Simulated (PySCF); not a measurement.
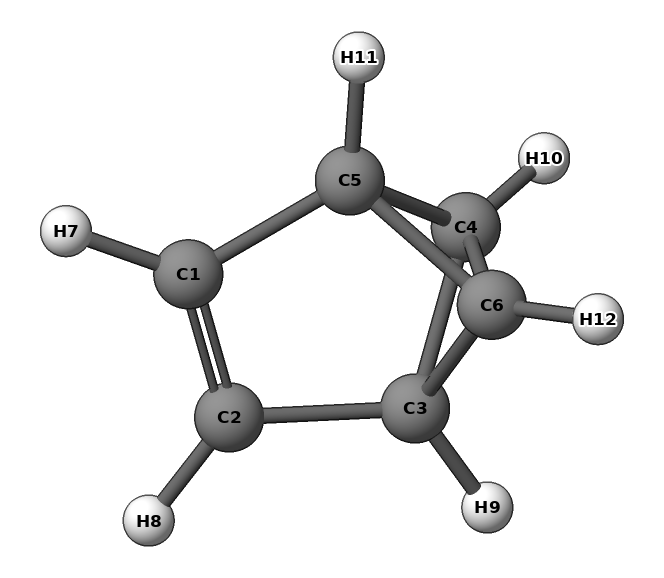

The questions are on isotropic NMR shieldings of the C atoms. The geometry was computed by an optimisation with PBE0-D3(BJ)/def2-SVP. No frequency run is at hand to confirm it as a minimum. Level of theory: GIAO PBE0/pcSseg-1 NMR shielding, non-relativistic, IEF-PCM benzene (PySCF 2.14.0).

List the isotropic NMR shieldings of the C atoms.

```
atom  σ (ppm)
  C1     42.2
  C2     42.2
  C3    146.9
  C4    131.3
  C5    146.9
  C6    131.3
```

Cost: the PBE0/pcSseg-1 NMR shielding run behind this (12 atoms in its input) took 19 s (wall time) on one thread (processor not recorded).
